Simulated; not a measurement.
Single-point calculation of Pd

Pd (Fm-3m, 1 atom in the cell), computed with DFT, LDA, PAW with the program's default frozen-core files, scalar-relativistic, no spin polarisation.

It belongs to a series of runs on one base structure; here: PAW files. Figures and captions count atoms from 1; the log counts them from 0 in places.

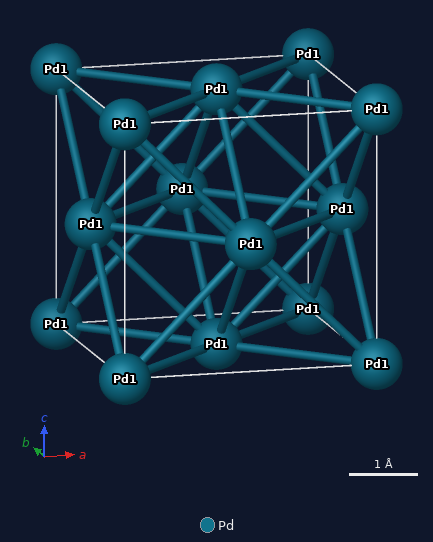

**Figure 1.** The structure (ball-and-stick view of the cell 4 times as large as that of the calculation, set on its symmetry axes, seen slightly off an axis; atoms are numbered from 1 in the order of the input).

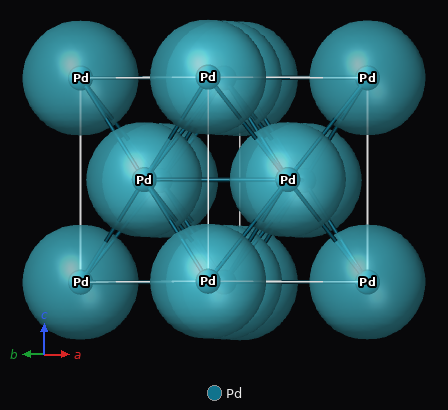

**Figure 2.** Isosurface of the valence pseudo-density at 0.5 e/Å³ (cyan), seen at an oblique angle. Sticks mark near contacts. The outline is the cell set on symmetry axes. At this value the density breaks into separate islands; it holds about 85 % of the electrons treated as valence (semicore included). It is pinched off along the Pd–Pd (2.72 Å) contacts. On the grid the lowest density along these lines, outside the cores, is 0.32 e/Å³ (Pd–Pd, 2.72 Å). In a PAW calculation such maps are meaningful between the atoms, not at the nuclei.

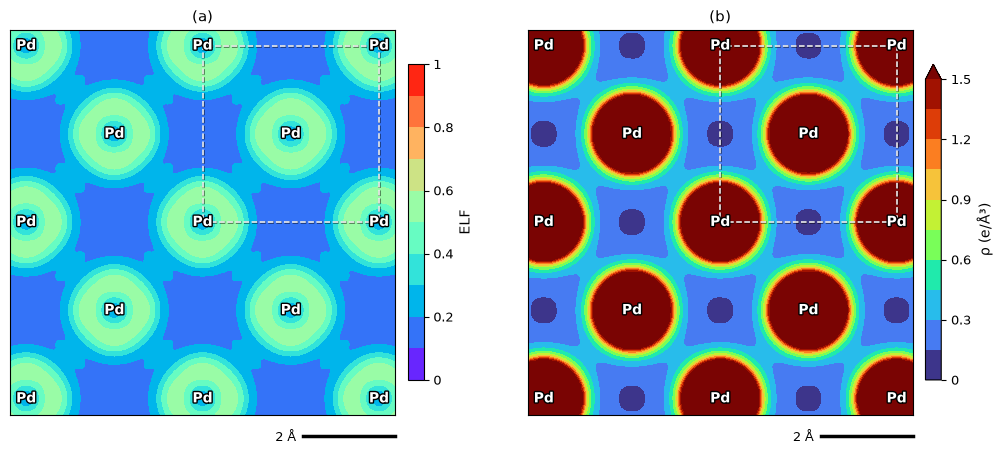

**Figure 3.** (a) electron localisation function; (b) valence charge density (pseudo) on the (010) plane of the conventional cell. The plane passes through Pd nuclei. Pd–Pd (2.72 Å): ρ is about 0.32 e/Å³ halfway; the ELF is about 0.20 at the midpoint; no shared electron pair. Away from the nuclei the density in this plane falls to 0.13 e/Å³ at its lowest. The strong features right at Pd lie inside the PAW spheres (semicore, d or f shells) and say nothing about bonding.

These pictures come from the run below.

The input:
```yaml
crystal:
  lattice:
    - [0.0, 1.9200997764, 1.9200997764]
    - [1.9200997764, 0.0, 1.9200997764]
    - [1.9200997764, 1.9200997764, 0.0]
  atoms:
    - { symbol: Pd, position: [0.0, 0.0, 0.0] }
kpoints:
  mp_grid: { grid: [22, 22, 22] }
scf:
  occupations: { method: fermi_dirac, width: 0.05 }
hamiltonian:
  xc: lda
  pseudopotentials: { kind: paw }
output:
  forces: true
  stress: true
  eigenvalues: true
  write_density: true
  write_potential: true
  elf: true
  volumetric_format: npy
```

Command:
```bash
dft run input.yaml --threads 1 --pin off --max-ram 3072MiB --backend cpu --events-out ev --progress --plain --runs-dir out
```

Log:
```
Engine: dft, aarch64-unknown-linux-gnu
Pseudopotentials: kind: paw
Pseudopotential: Pd, paw, valence charge 18, recommended cutoff 420 eV (normal), Pd.paw
Functional definition: SPW92
  exchange = slater_x
  correlation = pw_c
Crystal: 1 atoms, lattice volume = 14.158 Å³
Basis set: ecut = 420 eV, 283 PW (Γ)
Bands: 13, of which v1, the nominal top of the filled ones, is band 9 counted from 1 (8 counted from 0)
Symmetry: 48 space group operations
Space group: Fm-3m (ITA 225), of the structure as read, at distance tolerance 2.4e-5 Å
k-points: 328 of 10648
Non-local potential: Pd, projectors of the file, l = 0: 2, l = 1: 2, l = 2: 2, l = 3: 1
PAW form: soft (Blöchl's): semilocal exchange-correlation on the pseudo side does not see the compensation charge
PAW frozen core: Pd, regenerated for the run's functional, and the local potential with it (the file was generated under x = pbe(κ = 0.804, μ = 0.2195149727645171), c = pbe(β = 0.06672455060314922))
PAW one-centre angular grid: Pd, 590 points (default); XC on 64 Gauss nodes
Initial density: superposition of atomic densities (neutral atoms: chi_scale 0, normalization atom), corrected by the library's trained network
Initial wavefunctions: pseudopotential atomic-orbital guess
Functional: x = slater, c = lda
SCF iter   1: F=—  HF=-6844.594747 eV  |F-HF|=—  |Δ(HF+E_count)|=         —  Δρ=1.18e-2  dr2=1.45e-2  ethr=1.77e-3  ⟨swp⟩=5.7  Hψ=24747  notcnv=0
preconditioner: auto → none  [metal: Δε(μ)=0.005 eV  Ē_g=14.593 eV  σ=0.050 eV  W_gap=0.02  n_scr=8 (ndim 8)  ℏωp=31.2 eV  f_vac=0.000  D(μ)=2.42/eV (n_scr^D=50)  sad-step TF]
SCF iter   2: F=—  HF=-6844.591071 eV  |F-HF|=—  |Δ(HF+E_count)|=   3.68e-3  Δρ=3.64e-3  dr2=8.20e-4  ethr=8.08e-5  ⟨swp⟩=2.1  Hψ=8333  notcnv=0
SCF iter   3: F=—  HF=-6844.590834 eV  |F-HF|=—  |Δ(HF+E_count)|=   2.37e-4  Δρ=9.69e-4  dr2=2.98e-5  ethr=4.56e-6  ⟨swp⟩=1.8  Hψ=5238  notcnv=0
SCF iter   4: F=—  HF=-6844.590837 eV  |F-HF|=—  |Δ(HF+E_count)|=   2.95e-6  Δρ=8.41e-5  dr2=6.04e-7  ethr=1.65e-7  ⟨swp⟩=2.1  Hψ=6426  notcnv=0
iter 5 did not close the SCF: its close was put off for the readings that it lacked (scf_convergence_deferred on its scf_iter line)
SCF iter   5: F=-6844.590838 eV  HF=-6844.590838 eV  |F-HF|=3.10e-9  |Δ(HF+E_count)|=   3.12e-7  Δρ=7.93e-6  dr2=3.04e-9  ethr=3.35e-9  ⟨swp⟩=2.3  Hψ=6700  notcnv=0
SCF iter   6: F=-6844.590838 eV  HF=-6844.590838 eV  |F-HF|=1.07e-10  |Δ(HF+E_count)|=   1.75e-9  Δρ=1.14e-6  dr2=1.41e-10  ethr=1.69e-11  ⟨swp⟩=4.0  Hψ=20553  notcnv=0
SCF 1 converged in 6 iterations: F = -6844.590838 eV  dr2 = 1.41e-10
  greatest PAW one-centre occupation: 0.998 electrons in one spin orbital (limit 2), on the Pd atom at site 0 (counted from 0), in its partial waves of l = 0
SCF converged after 6 iterations
Free energy (F): -6844.590838 eV
Harris-Foulkes:  -6844.590838 eV  (|F-HF|=1.07e-10)
Internal energy: -6844.571613 eV  (E = F + TS)
E sigma→0 (E₀):  -6844.581225 eV
Entropy (-TS):   -0.019225 eV (-19.225 meV/atom)
Fermi energy:    20.593987 eV
--- Per-component energies (eV) ---
  E_band       = -124.832088
  E_kinetic    = 514.355716
  E_local      = -1694.575648  (includes V_loc(G=0)·N_el)
  E_nonlocal   = 222.767874
  E_hartree    = 688.182300
  E_xc         = -168.185365
  E_vxc        = -211.992635  (∫ρ·V_xc dr)
  E_paw        = -3622.707010  (= ΣΔE_a)
  E_vpaw       = -331.752816  (= ΣTr[D̂ρ^β])
  E_aug_tail   = 0.000190  (compensation charges beyond the density's cutoff)
  E_ewald      = -2785.090405
  E_core_change = 0.680734  (= ΣΔE_core)
  E_smearing   = -0.019225  (= −TS)
  E_closure    = -0.000000  (closes the sum)
  Σ components = -6844.590838   (vs F -6844.590838, Δ=0.00e0)
--- Forces (eV/Å), atoms counted from 1 ---
  atom   1  Pd     0.00000000     0.00000000    -0.00000000
  max |Σ_I F_I| component: 1.23e-32 eV/Å
--- Stress (GPa, compression-positive) ---
       -0.034100       0.000000       0.000000
       -0.000000      -0.034100      -0.000000
        0.000000       0.000000      -0.034100
  P = ⅓ Tr σ = -0.0341 GPa (-0.341 kbar)
--- Band table (eV; the first three rows and the last of 328) ---
  k-point 0: bands = ["-63.5382", "-29.0571", "-29.0571", "-29.0571", "12.9901", "17.5195", "17.5195", "17.5195", "19.2756", "19.2756", "37.5701", "42.4356", "42.4356"]
  k-point 1: bands = ["-63.5369", "-29.0671", "-29.0585", "-29.0585", "13.0688", "17.4897", "17.5479", "17.5479", "19.2611", "19.2611", "37.6624", "41.9440", "42.5327"]
  k-point 2: bands = ["-63.5330", "-29.0962", "-29.0626", "-29.0626", "13.2990", "17.4104", "17.6262", "17.6262", "19.2261", "19.2261", "37.9060", "40.8206", "42.8177"]
  k-point 327: bands = ["-63.4495", "-29.3957", "-29.3564", "-29.2408", "15.8987", "16.6211", "17.2708", "19.1934", "20.9091", "29.0175", "30.2528", "31.0870", "32.5236"]
```

File rho_z.tsv:
```
# z_ang	rho[e/angstrom^3]
# format = dft-planar-average/11
# lattice	0.000000000	1.920099776	1.920099776
# lattice	1.920099776	0.000000000	1.920099776
# lattice	1.920099776	1.920099776	0.000000000
# sites	1
# site	46	0.000000000	0.000000000	0.000000000
0.000000	2.633927e0
0.135772	2.554410e0
0.271543	2.319374e0
0.407315	1.950158e0
0.543086	1.503051e0
0.678858	1.063980e0
0.814629	7.131068e-1
0.950401	4.851906e-1
1.086172	3.616483e-1
1.221944	3.030995e-1
1.357716	2.853878e-1
1.493487	3.030995e-1
1.629259	3.616483e-1
1.765030	4.851906e-1
1.900802	7.131068e-1
2.036573	1.063980e0
2.172345	1.503051e0
2.308116	1.950158e0
2.443888	2.319374e0
2.579660	2.554410e0
```

Results in brief:

- outcome: converged
- space group (tolerance 0.01 Å): Fm-3m (225)
- electrons treated: 18
- free energy: −6844.5908 eV
- Fermi energy: 20.594 eV
- pressure: −0.03 GPa
- largest force (length of the vector): under 0.001 eV/Å
- hardware: 1 thread of Arm Neoverse V1, 24 GiB of memory available, shared host
- wall time: 4.6 s
- peak memory: 0.32 GiB
